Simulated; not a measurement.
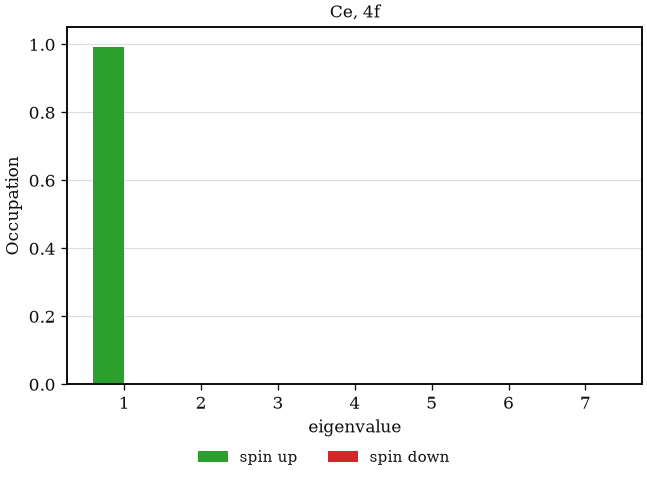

Eigenvalues of the local occupation matrix of the f shell (Löwdin-orthogonalised atomic projectors).

The material is Ce, space group Fm-3m (No. 225), 1 atom in the cell, fcc type; a = 3.75 Å, b = 3.75 Å, c = 3.75 Å, α = 60.00°, β = 60.00°, γ = 60.00°.

Computed with an electronic-structure code: DFT PBE+U, scalar-relativistic, plane waves, PAW, Ueff = 5 eV on Ce f, spin-polarised, 8×8×8 k mesh, 600 eV cutoff, Gaussian smearing of 0.05 eV.

> What configuration do these occupations show?

Counting eigenvalues over 0.6 as filled, Ce has 1 filled f state (f¹), 1 up and 0 down; the eigenvalues sum to 1.0.

The run may have settled in a state above the lowest, so this need not be the ground state. The occupations of the open shells lower the symmetry of the state.

The PBE+U single point behind this took 4.7 s on 4 threads (processor not recorded). The program was a development build.
